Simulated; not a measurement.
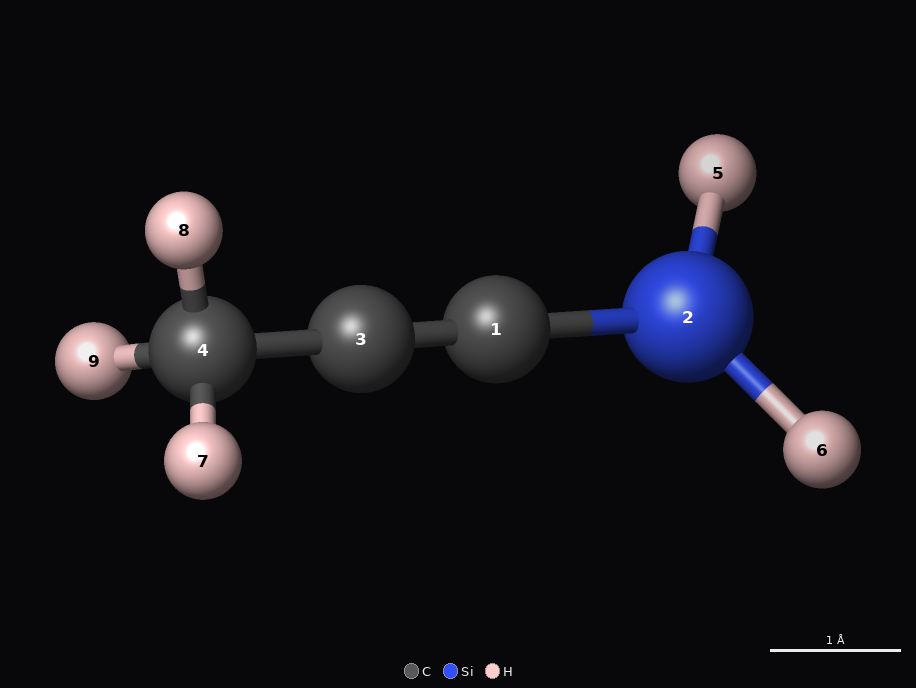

The view is orthographic, and the bar gives the scale. Charge +1, singlet. Computed geometry: PBE0-D4/def2-TZVP optimisation. No frequency run is at hand to confirm it as a minimum.

Reconstruct the coordinates (Å) as seen: x to the right, y up, z towards the viewer, origin at the mean of the atomic positions.

```xyz
9
C3H5Si
C    0.60   0.04  -0.36
Si   2.08   0.14  -1.24
C   -0.45  -0.04   0.27
C   -1.67  -0.12   1.00
H    2.31   1.24  -2.18
H    3.11  -0.89  -1.06
H   -1.66  -0.98   1.68
H   -1.81   0.80   1.58
H   -2.51  -0.21   0.30
```

The PBE0-D4/def2-TZVP run behind this (9 atoms in its input) needed 17 s of wall time on 2 threads of AMD EPYC 9R14. The host was shared, and the program was a development build.
